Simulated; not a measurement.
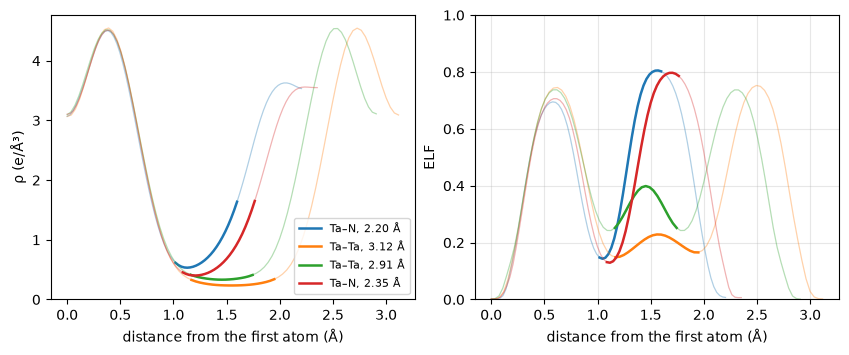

Figure. Ta$_{16}$N$_{15}$ (cell with a defect). Valence electron density and ELF along straight lines between neighbouring atoms. Thin, pale parts lie inside the atomic spheres.

Computed without spin polarisation.

These are results of an electronic-structure code, DFT PBE, scalar-relativistic, plane waves, PAW, not measurements.

In a PAW calculation such maps are meaningful between the atoms, not at the nuclei.

### Compare the contacts.

Ta–N (2.20 Å): the density is about 0.54 e/Å³ at the midpoint; the ELF peaks at about 0.80 in the valence shell of N, 0.6 Å from its nucleus, and is about 0.15 at the midpoint (no localised pair shows between them).
Ta–Ta (3.12 Å): ρ at the midpoint is about 0.24 e/Å³; the ELF is about 0.25 at the midpoint (no shared electron pair shows on this line).
Ta–Ta (2.91 Å): ρ is about 0.33 e/Å³ halfway; the ELF is about 0.40 at the midpoint.
Ta–N (2.35 Å): ρ at the midpoint is about 0.4 e/Å³; the ELF peaks at about 0.80 in the valence shell of N, 0.6 Å from its nucleus, and is about 0.15 at the midpoint: no shared electron pair shows on this line.

The PBE cell relaxation behind this (31 atoms in its input) took 65 s on 8 threads of Intel Xeon Platinum 8375C (Ice Lake), with a peak memory of 2.8 GiB. Command: `dft run input.yaml --threads 8 --pin off --max-ram 14336MiB --backend cpu --events-out ev --progress --plain --runs-dir out`. The host was shared with other jobs. The program was a development build.
